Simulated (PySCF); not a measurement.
## C₅H₉BClN: excited-state calculation

The run: excited-state calculation of C₅H₉BClN. Method and program: TDDFT B3LYP/def2-SVPD, vertical, gas phase, core orbitals frozen in the response (PySCF 2.14.0).

The geometry comes from this level: GFN2-xTB. It belongs to a series of runs on one base structure; here: H on C replaced by CH3.

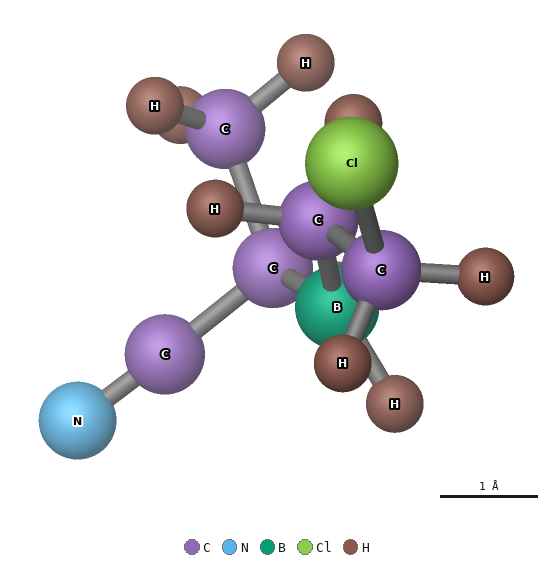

Figure 1. The structure (ball-and-stick view, seen at an oblique angle). Bond lengths as drawn: B–C 1.57 to 1.59 Å, B–H 1.17 Å, C–C 1.45 to 1.54 Å, C–Cl 1.79 Å, C–H 1.09 to 1.10 Å and C–N 1.14 Å.

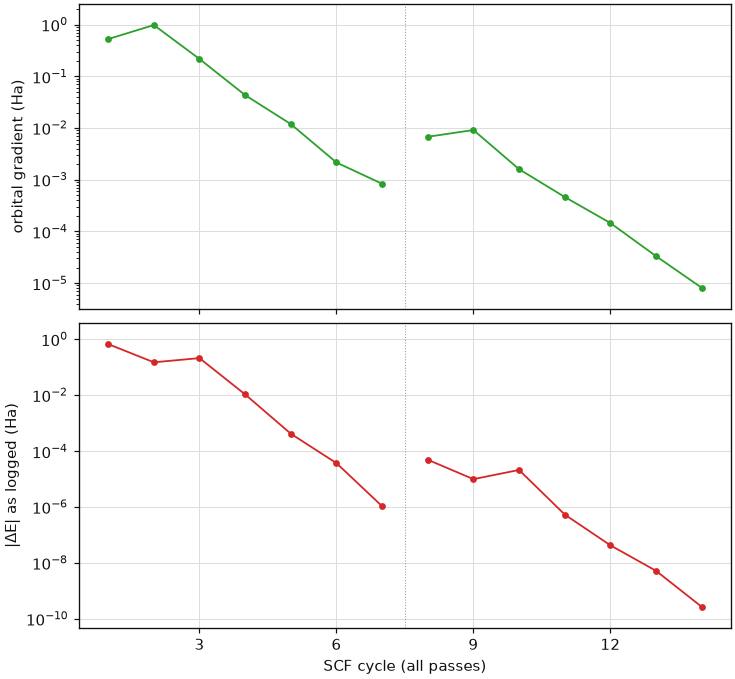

Figure 2. Convergence of the self-consistent field: orbital gradient and size of the energy change against the SCF cycle. The dotted line marks the change from a coarse to the final integration grid. The first 7 cycles use a coarse grid, the final grid takes over at cycle 8, and the field converges after 14 cycles in all.

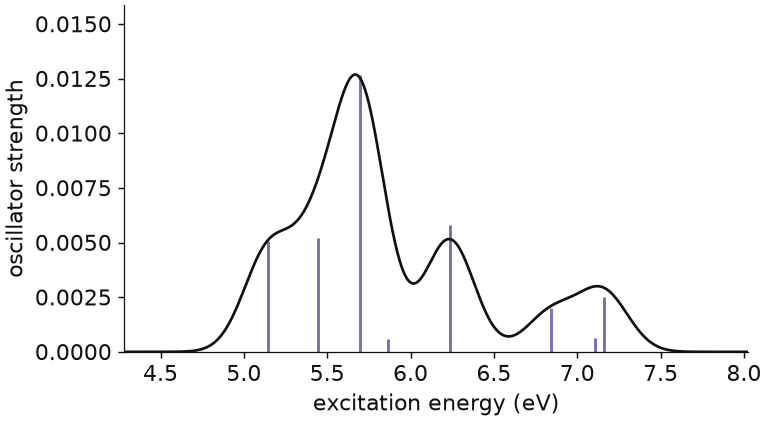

Figure 3. Computed excitations as sticks (degenerate states added up, dark ones marked on the axis), with a Gaussian envelope of 0.35 eV full width at half maximum, scaled to the tallest. Of the 8 states the lowest lies at 5.15 eV (f = 0.005); the strongest line is at 5.69 eV, or 218 nm (f = 0.013).

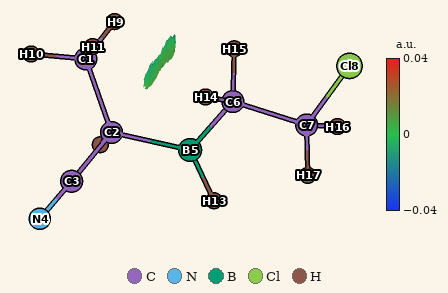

Figure 4. Non-covalent interaction (NCI) plot: the surface where the reduced density gradient is 0.5, for densities under 0.05 a.u., coloured by sign(λ₂)ρ; seen at a tilt. Between C6 and H15 on one side and C1 and H11 on the other: a weak, van der Waals-like contact (green); between H11 and C1 on one side and C6 and H14 on the other: a weak, van der Waals-like contact (green).

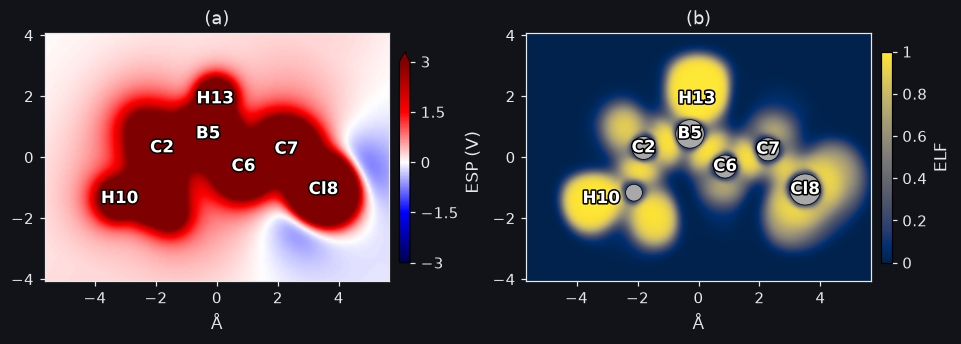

Figure 5. (a) electrostatic potential; (b) ELF on the plane of atoms C6, B5 and H13. Grey discs, where drawn, cover atomic cores. Atoms in the plane: C, B, Cl and H. C–B (1.57 Å): the ELF peaks at about 1 between the atoms (localised, shared-pair bonding).

The input that produced these results follows, with the program's output.

## Input
```
{"job": {"kind": "uv", "xc": "B3LYP", "basis": "def2-SVPD", "nstates": 8, "ntriplets": 3}, "charge": 0, "multiplicity": 1}
C     -1.932459     0.548102    -2.924859
C     -1.622607     1.052134    -1.507219
C     -0.562884     2.032558    -1.579334
N      0.285691     2.794774    -1.662107
B     -1.117965    -0.013984    -0.438395
C     -0.586698    -1.415422    -0.908428
C     -0.096899    -2.329135     0.203205
Cl     0.494014    -3.886373    -0.462236
H     -2.743704    -0.175251    -2.890529
H     -2.232734     1.373537    -3.567810
H     -1.059437     0.073838    -3.365674
H     -2.497933     1.590849    -1.122325
H     -1.115343     0.293245     0.691465
H      0.231758    -1.264616    -1.620768
H     -1.357615    -1.941419    -1.480434
H     -0.895868    -2.576661     0.900813
H      0.739263    -1.887987     0.744195
```

The first line tells a small driver script what to run in PySCF; the rest is the geometry in Å.

Run as:
```bash
OMP_NUM_THREADS=1 python <driver script> task.json out
```

## The program's output
```
coarse grid: 14784 points
cycle   1  E = -735.2535992355  dE =  6.789e-01  |g| = 5.274e-01  |ddm| = 6.562e+00
cycle   2  E = -735.1019525062  dE =  1.516e-01  |g| = 9.843e-01  |ddm| = 2.265e+00
cycle   3  E = -735.3159163626  dE = -2.140e-01  |g| = 2.171e-01  |ddm| = 1.451e+00
cycle   4  E = -735.3266568538  dE = -1.074e-02  |g| = 4.338e-02  |ddm| = 2.815e-01
cycle   5  E = -735.3270795286  dE = -4.227e-04  |g| = 1.196e-02  |ddm| = 8.749e-02
cycle   6  E = -735.3271169069  dE = -3.738e-05  |g| = 2.158e-03  |ddm| = 2.839e-02
cycle   7  E = -735.3271179849  dE = -1.078e-06  |g| = 8.365e-04  |ddm| = 6.412e-03
final grid: 138336 points
cycle   8  E = -735.4243965280  dE = -4.952e-05  |g| = 6.783e-03  |ddm| = 1.374e-01
cycle   9  E = -735.4243865177  dE =  1.001e-05  |g| = 9.167e-03  |ddm| = 2.316e-02
cycle  10  E = -735.4244078656  dE = -2.135e-05  |g| = 1.602e-03  |ddm| = 1.359e-02
cycle  11  E = -735.4244084087  dE = -5.431e-07  |g| = 4.646e-04  |ddm| = 2.350e-03
cycle  12  E = -735.4244084518  dE = -4.312e-08  |g| = 1.457e-04  |ddm| = 8.146e-04
cycle  13  E = -735.4244084570  dE = -5.266e-09  |g| = 3.331e-05  |ddm| = 2.483e-04
cycle  14  E = -735.4244084573  dE = -2.719e-10  |g| = 8.137e-06  |ddm| = 7.694e-05
converged SCF energy = -735.4244084573

Static polarisability (au): isotropic 91.425, principal 79.108 84.571 110.596

Singlet excitations
state   eV       nm        f      main configurations
  1   5.1453    241.0   0.00508   H->L 0.89
  2   5.4418    227.8   0.00522   H-1->L 1.00
  3   5.6942    217.7   0.01269   H-2->L 0.81
  4   5.8629    211.5   0.00058   H-3->L 0.78, H-4->L 0.10
  5   6.2338    198.9   0.00581   H-4->L 0.82, H-3->L 0.14
  6   6.8435    181.2   0.00201   H-5->L 0.90
  7   7.1088    174.4   0.00064   H->L+1 0.58, H->L+2 0.34
  8   7.1635    173.1   0.00252   H-1->L+2 0.44, H-1->L+1 0.40, H-6->L 0.10

Triplet excitations (Tamm-Dancoff, eV): 4.8452 5.2248 5.4011
```

## Summary

```csv
quantity,value
outcome,converged
total energy,−735.424408 hartree
HOMO,−8.28 eV
LUMO,−2.22 eV
dipole moment,3.75 D
mean polarisability,91.43 a.u.
lowest singlet excitation,5.15 eV
hardware,"1 CPU thread, shared host"
wall time,1.9 min
peak memory,0.95 GiB
```

Hardware: one thread of Arm Neoverse N1. The machine was shared with other jobs.
